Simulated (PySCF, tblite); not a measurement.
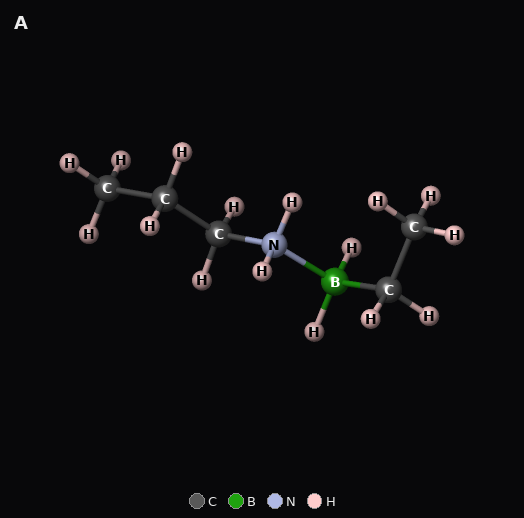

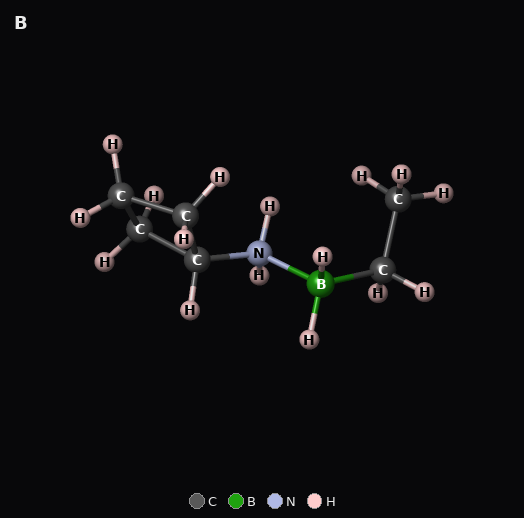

Two related species, optimised with GFN2-xTB; properties computed with PySCF 2.14.0. Both: charge 0, singlet.

Identify both.

A is C5H16BN (CC[BH2-][NH2+]CCC), B is C6H16BN (CC[BH2-][NH2+]C1CCC1).

Compare them. With PBE0/pcSseg-1: dipole moment (D), HOMO–LUMO gap (eV), HOMO energy (Kohn–Sham orbital) (eV), shielding of N (ppm), Hirshfeld charge of N (e), IAO charge of N (e). With GFN2-xTB: mean N–B length (Å), mean N–C length (Å), mean N–H length (Å).

| quantity | A | B |
| --- | --- | --- |
| dipole moment (D) | 5.31 | 5.04 |
| HOMO–LUMO gap (eV) | 7.76 | 7.85 |
| HOMO energy (Kohn–Sham orbital) (eV) | −7.18 | −7.18 |
| shielding of N (ppm) | 197.0 | 182.2 |
| Hirshfeld charge of N (e) | −0.04 | −0.04 |
| IAO charge of N (e) | −0.27 | −0.27 |
| mean N–B length (Å) | 1.645 | 1.648 |
| mean N–C length (Å) | 1.460 | 1.455 |
| mean N–H length (Å) | 1.016 | 1.017 |

Each is one conformer, and GFN2-xTB frequency runs at these geometries show minima.

The geometry is semi-empirical. Around B such bond lengths and angles can be off by a tenth of an ångström or more and by several degrees, and values that hang on the shape move with them.

Wall-clock times with 23 to 24 atoms in the input: PBE0/pcSseg-1 NMR shielding in PySCF (2 runs), 30 to 40 s each. They ran on one thread of Intel Xeon Platinum 8488C. The times give a sense of scale. The hosts were shared, so the times are rough.
